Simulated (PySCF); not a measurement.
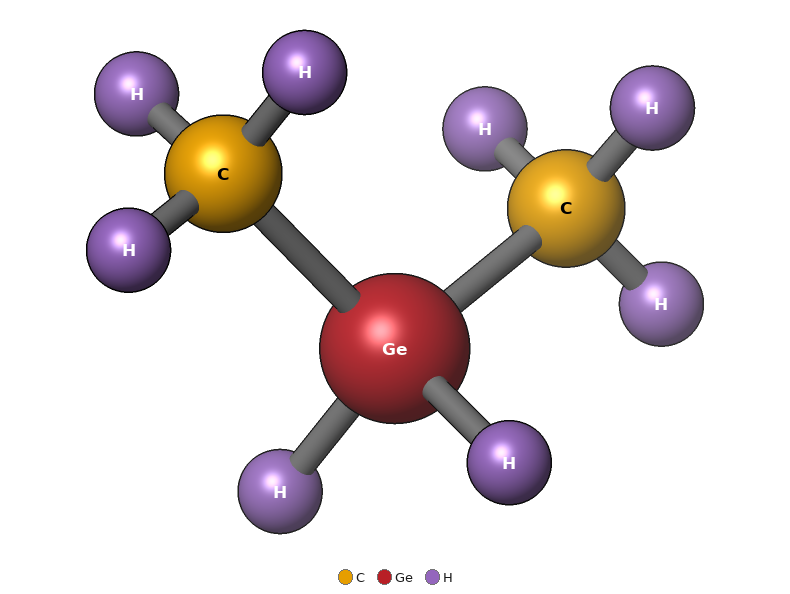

Computed geometry: GFN2-xTB optimisation. No frequency run is at hand to confirm it as a minimum. Method: B3LYP/def2-SVPD, gas phase (PySCF 2.14.0). Excitations: vertical, linear response.

Computed properties:

The species is C₂H₈Ge (`[CH3][GeH2][CH3]`).
- dipole moment: 0.65 D
- HOMO energy (Kohn–Sham orbital): −8.34 eV
- LUMO energy (Kohn–Sham orbital): 0.29 eV
- HOMO–LUMO gap: 8.63 eV
- mean static polarisability: 58.0 bohr³
- lowest vertical singlet excitation: 7.68 eV
- its oscillator strength: 0.033
- brightest of the 8 lowest singlets: 8.52 eV
- its oscillator strength: 0.30

The geometry is semi-empirical. Around Ge such bond lengths and angles can be off by a tenth of an ångström or more and by several degrees, and values that hang on the shape move with them.

Timing: the TDDFT B3LYP/def2-SVPD run behind this (11 atoms in its input) took 12 s of wall time on one thread (processor not recorded).
